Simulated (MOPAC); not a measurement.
# A workflow on C6H18BeI2O2P2 (SMILES C[P+](C)(C)[O-]->[Be]([I])([I])<-[O-][P+](C)(C)C), part 2 of 2

MOPAC 23.2.5. Earlier steps stand in the parts before.

### 6 The triplet: a geometry optimisation at PM6 (COSMO methanol) (run 5)

job.mop reads:

```
EPS=32.6 TRIPLET UHF GNORM=0.05 CYCLES=200 PM6 AUX(PRECISION=9) THREADS=1
PM6 optimise

Be     0.211077 1    -0.006436 1     0.150349 1
I      0.411769 1    -0.584141 1     2.607804 1
I      2.603349 1     0.548665 1    -0.486111 1
O     -0.709307 1     1.242752 1     0.042965 1
P     -0.958784 1     2.465691 1     1.028128 1
C     -2.270820 1     2.073350 1     2.247468 1
C     -1.546517 1     3.843359 1    -0.034665 1
C      0.550548 1     3.023305 1     1.905195 1
H     -2.570969 1     2.956495 1     2.836183 1
H     -1.949695 1     1.298703 1     2.968069 1
H     -3.184712 1     1.690673 1     1.760519 1
H     -2.437261 1     3.559118 1    -0.620471 1
H     -1.818574 1     4.738887 1     0.548109 1
H     -0.780780 1     4.156399 1    -0.765550 1
H      0.919122 1     2.267416 1     2.625255 1
H      1.383158 1     3.220929 1     1.208001 1
H      0.376783 1     3.949457 1     2.477740 1
O     -0.211004 1    -1.240323 1    -0.700194 1
P      0.641538 1    -2.465314 1    -1.253237 1
C      1.361900 1    -2.072685 1    -2.893840 1
C     -0.562267 1    -3.837376 1    -1.459437 1
C      1.962515 1    -3.036129 1    -0.117754 1
H      1.813630 1    -2.956236 1    -3.374596 1
H      2.154242 1    -1.303642 1    -2.827906 1
H      0.599637 1    -1.684412 1    -3.592417 1
H     -1.398259 1    -3.554863 1    -2.124987 1
H     -0.101672 1    -4.740648 1    -1.891985 1
H     -1.015505 1    -4.134343 1    -0.499101 1
H      2.770528 1    -2.287974 1    -0.001659 1
H      1.578031 1    -3.236551 1     0.897483 1
H      2.436992 1    -3.965307 1    -0.475184 1
```

Run with:

```console
$ mopac job.mop
```

job.out:

```text
MOPAC v23.2.5
PM6 CALCULATION RESULTS
[...]
 *  GNORM      - EXIT WHEN GRADIENT NORM DROPS BELOW 0.050
[...]
           Empirical Formula: C6 H18 O2 Be I2 P2  =    31 atoms
      MOLECULAR POINT GROUP   :   C2
[...]
 CYCLE:     1 TIME:   0.367 TIME LEFT:  2.00D  GRAD.:   155.168 HEAT: -227.8056
[...]
 CYCLE:    30 TIME:   0.281 TIME LEFT:  2.00D  GRAD.:     4.682 HEAT: -282.7002
[...]
     SCF FIELD WAS ACHIEVED
[...]
          FINAL HEAT OF FORMATION =       -282.70021 KCAL/MOL =   -1182.81768 KJ/MOL
          VAN DER WAALS AREA      =        286.98 SQUARE ANGSTROMS
          DIELECTRIC ENERGY       =         -1.27277 EV
          COSMO AREA              =        286.98 SQUARE ANGSTROMS
          COSMO VOLUME            =        344.83 CUBIC ANGSTROMS
          GRADIENT NORM           =          4.68154          =       0.84083 PER ATOM
          IONIZATION POTENTIAL    =          6.222286 EV
          ALPHA SOMO LUMO (EV)    =         -6.222  1.349
          BETA  SOMO LUMO (EV)    =         -8.277 -1.034
          NO. OF ALPHA ELECTRONS  =         41
          NO. OF BETA  ELECTRONS  =         39
          MOLECULAR WEIGHT        =        446.9757         POINT GROUP:  C1
[...]
                             CARTESIAN COORDINATES
   1   Be       -0.326294292     0.015150018    -0.217610227
   2    I        0.991759572    -0.419179855     2.229318978
   3    I        2.440106895     0.424818959     0.303388954
   4    O       -0.880453229     1.427065787    -0.049376832
   5    P       -1.032776188     2.590919642     1.012267726
   6    C       -2.264236950     2.100022586     2.274428077
   7    C       -1.655935498     4.007469031     0.025019515
   8    C        0.508860295     3.134746033     1.830226907
   9    H       -2.569825253     2.940582544     2.920839801
  10    H       -1.892752072     1.304593019     2.946996238
  11    H       -3.188039368     1.705351405     1.813524041
  12    H       -2.558438477     3.742917918    -0.552501823
  13    H       -1.906805555     4.885403649     0.641642474
[...]
              NET ATOMIC CHARGES AND DIPOLE CONTRIBUTIONS
  ATOM NO.   TYPE          CHARGE      No. of ELECS.   s-Pop       p-Pop       d-Pop
    1         Be           0.645022        1.3550     0.48358     0.87140
    2          I          -0.423347        7.4233     1.96153     5.45751     0.00431
    3          I          -0.425869        7.4259     1.96206     5.45955     0.00426
    4          O          -0.757928        6.7579     1.69432     5.06361
    5          P           1.511628        3.4884     1.07168     2.32093     0.09577
    6          C          -0.792066        4.7921     1.10890     3.68317
    7          C          -0.781752        4.7818     1.10818     3.67357
    8          C          -0.795077        4.7951     1.11113     3.68395
    9          H           0.231637        0.7684     0.76836
   10          H           0.231629        0.7684     0.76837
   11          H           0.233089        0.7669     0.76691
   12          H           0.228595        0.7714     0.77140
[...]
 DIPOLE           X         Y         Z       TOTAL
 POINT-CHG.    -7.296     8.924     1.014    11.571
 HYBRID         0.993    -0.779    -0.048     1.263
 SUM           -6.303     8.144     0.966    10.344
[...]
                    (S**2)  =    2.007221
[...]
 * JOB ENDED NORMALLY *
[...]
```

Wall time 3 s (1 thread of Arm Neoverse N1, shared host).

Steps, from the record of the run:

```
step  energy from the first frame kept (eV)  largest force (eV/Å)
   0                                 0.0000                5.2774
   2                                -0.5068                2.9360
   4                                -0.5217                3.6939
   6                                -0.8194                1.9653
   8                                -1.4071                1.9303
  10                                -1.9898                1.8896
  12                                -2.2046                0.6508
  14                                -2.2466                0.4934
  16                                -2.2691                0.2035
  18                                -2.2879                0.4365
  20                                -2.3165                0.3074
  22                                -2.3336                0.4236
  24                                -2.3501                0.1674
  26                                -2.3688                0.1110
  28                                -2.3802                0.0881
  29                                -2.3805                0.0859
```

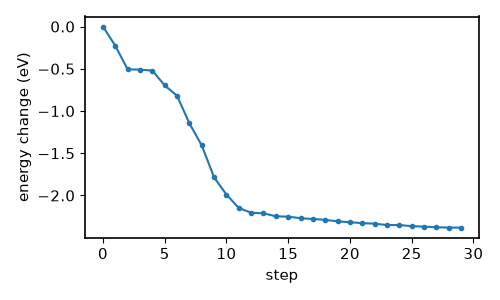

Energy along the run.

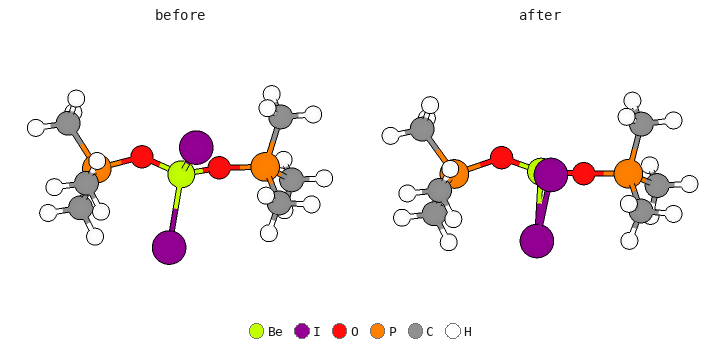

Before and after, at one scale.

After the run. Some bond lengths: Be1–I2 2.813 Å, I2–I3 2.553 Å, Be1–O4 1.526 Å, O4–P5 1.583 Å, P5–C6 1.830 Å, P5–C7 1.836 Å, P5–C8 1.828 Å, Be1–O18 1.462 Å, O18–P19 1.798 Å, P19–C20 1.883 Å, P19–C21 1.884 Å, P19–C22 1.894 Å, C6–H9 1.104 Å, C6–H10 1.106 Å, C6–H11 1.105 Å, C7–H12 1.104 Å. Some angles: Be1–I2–I3 63.8°, I2–Be1–O4 102.5°, I2–Be1–O18 113.2°, O4–Be1–O18 140.8°, Be1–O4–P5 142.1°, O4–P5–C6 109.3°, O4–P5–C7 103.9°, O4–P5–C8 116.0°, C6–P5–C7 110.5°, C6–P5–C8 109.8°.

### 7 Results

This closing draws on all 2 parts.

| quantity | value |
| --- | --- |
| run 1, PM6: dipole moment | 9.98 D |
| run 1, PM6: HOMO energy | -8.26 eV |
| run 1, PM6: LUMO energy | 1.21 eV |
| run 1, PM6: HOMO–LUMO gap | 9.46 eV |
| run 1, PM6: heat of formation | -328.1 kcal/mol |
| run 3, INDO/S(8 orbitals): dipole moment | 10.38 D |
| run 3, INDO/S(8 orbitals): HOMO energy | -8.98 eV |
| run 3, INDO/S(8 orbitals): LUMO energy | 0.90 eV |
| run 3, INDO/S(8 orbitals): HOMO–LUMO gap | 9.87 eV |
| run 3, INDO/S(8 orbitals): lowest excitation energy within this active space | 6.04 eV |
| triplet, run 4: total energy | -87.49902 Eh |
| triplet, run 4: dipole moment | 9.27 D |
| triplet, run 4: HOMO energy (over α and β) | -4.48 eV |
| triplet, run 4: LUMO energy (over α and β) | -3.12 eV |
| triplet, run 4: heat of formation | -228.3 kcal/mol |
| triplet, run 4: ⟨S²⟩ | 2.008 |
| triplet, run 5: dipole moment | 10.34 D |
| triplet, run 5: HOMO energy (over α and β) | -6.22 eV |
| triplet, run 5: LUMO energy (over α and β) | -1.03 eV |
| triplet, run 5: heat of formation | -282.7 kcal/mol |
| triplet, run 5: ⟨S²⟩ | 2.007 |
| vertical energy of the triplet above the singlet | 4.331 eV |

At this shape the triplet lies 4.33 eV (100 kcal/mol) above the singlet. The optimisation (run 1, PM6) stopped short of its gradient threshold. The optimisation (run 1, PM6) took 33 steps and changed the energy by -0.249 eV. The brightest of the 11 transitions from the ground state lies at 6.22 eV (199 nm, f = 0.036); the lowest, at 6.04 eV, has f = 0.001. The optimisation (triplet, run 5) stopped short of its gradient threshold. The optimisation (triplet, run 5) took 29 steps and changed the energy by -2.380 eV. Bonds broke or formed on the way.
